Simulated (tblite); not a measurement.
C₂H₃Cl₃Si: property calculation

- system: C₂H₃Cl₃Si (Si(vinyl)Cl3), multiplicity 3, SMILES C=C[Si](Cl)(Cl)Cl
- method: IPEA1-xTB, U-SCC (tblite 0.8.0)

The geometry is that of the parent species in another charge or spin state. The geometry comes from this level: GFN2-xTB.

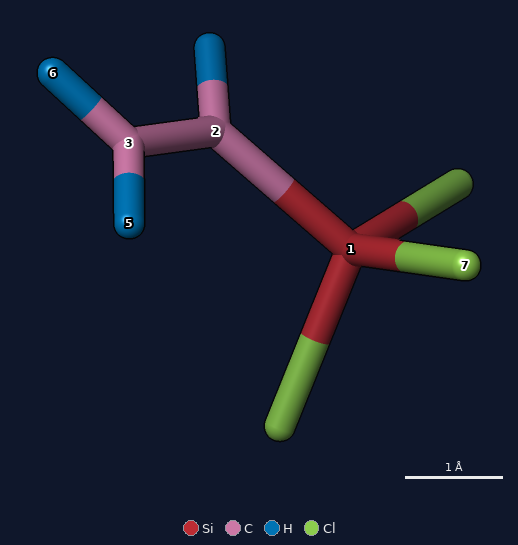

Figure 1. The input geometry (stick view, seen at a tilt; atoms are numbered from 1 in the order of the input).

Input (script.py)
```python
"""IPEA1-xTB solvation energies"""
import json
import numpy as np
from tblite.interface import Calculator

symbols = ["Si", "C", "C", "H", "H", "H", "Cl", "Cl", "Cl"]
numbers = np.array([14, 6, 6, 1, 1, 1, 17, 17, 17])
positions = np.array([  # bohr
    [-0.331099, 0.587138, -2.262701],
    [-0.360994, 0.573192, 1.304535],
    [0.694002, -1.194382, 2.732147],
    [-1.313738, 2.129684, 2.230671],
    [1.670216, -2.790143, 1.926916],
    [0.627313, -1.121401, 4.767042],
    [3.259759, 0.603956, -3.575759],
    [-2.138187, 3.721079, -3.489927],
    [-2.107252, -2.509122, -3.632942],
])

def energy(solvent=None):
    calc = Calculator("IPEA1-xTB", numbers, positions, charge=0, uhf=2)
    calc.set("verbosity", 0)
    calc.add("spin-polarization", 1.0)
    if solvent:
        calc.add("alpb-solvation", solvent)
    return calc.singlepoint()

res = energy()
solvents = ["furane", "water", "methanol", "nitromethane", "hexane", "ether", "dmf", "benzene"]
runs = [energy(s) for s in solvents]
print(f"gas phase: E = {res.get('energy'):.8f} Eh, dipole {np.linalg.norm(res.get('dipole')) * 2.541746:.3f} D")
print("solvent          dG(solv)/kcal/mol   dipole/D")
for s, x in zip(solvents, runs):
    print(f"{s:<14} {(x.get('energy') - res.get('energy')) * 627.5095:12.4f} {np.linalg.norm(x.get('dipole')) * 2.541746:12.3f}")
out = {k: np.asarray(res.get(k)).tolist() for k in ("energy", "gradient", "charges", "dipole", "orbital-energies", "orbital-occupations")}
out.update(symbols=symbols, positions=(positions * 0.529177210903).tolist(), state_energies=[float(x.get("energy")) for x in runs], state_dipoles=[float(np.linalg.norm(x.get("dipole"))) for x in runs])
json.dump(out, open("results.json", "w"))
```

Machine: 1 thread of Intel Xeon (Granite Rapids), 128 GiB of memory available, shared host.

Command:
```bash
python script.py
```

Log
```
gas phase: E = -21.52979068 Eh, dipole 3.211 D
solvent          dG(solv)/kcal/mol   dipole/D
furane              -5.5339        3.538
water               -1.3585        3.671
methanol            -5.4792        3.713
nitromethane        -4.6877        3.640
hexane              -5.0933        3.391
ether               -6.5975        3.548
dmf                 -6.6981        3.594
benzene             -5.7968        3.492
```

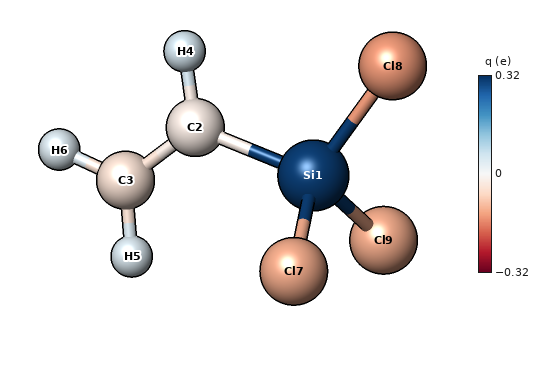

Figure 2. Mulliken charges, as the colour of each atom (ball-and-stick view, seen at a tilt; atoms are numbered from 1 in the order of the input). By element: Si +0.30, C −0.04 to −0.02, H +0.04 to +0.05 and Cl −0.14 to −0.12 e.

Summary

| quantity | value |
| --- | --- |
| outcome | converged |
| total energy | −21.529791 hartree |
| basis functions | 52 |
| largest force | 12.386 eV/Å |
| dipole moment | 3.21 D |
| peak memory | 0.11 GiB |

The tblite run behind this (9 atoms in its input) needed 0.2 s (wall time) on one thread of Intel Xeon 6975P-C (Granite Rapids). The machine was shared, so the time is rough.
